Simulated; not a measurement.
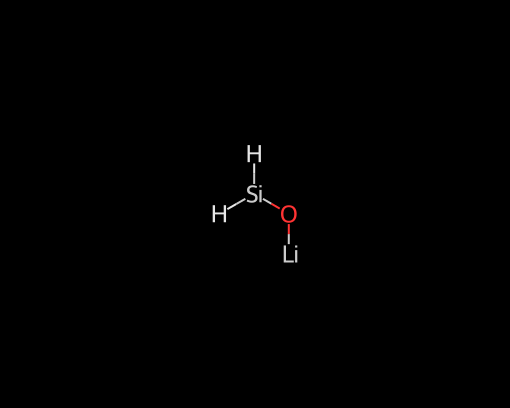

(Drawn from a calculation with the program.)

Skeletal drawing of a molecule. Charge 0, doublet.

Q: Write the SMILES.

A: [Li][O][SiH2]

Q: Give the formula, hydrogens included.

A: H2LiOSi.

Q: An optimisation with PBE0-D4/def2-TZVP gave a structure of which point group?

A: Cs.

Time and hardware: the PBE0-D4/def2-TZVP relaxation behind this (5 atoms in its input) took 19 s on 2 threads of Arm Neoverse V2. The host was shared, and the program was a development build.
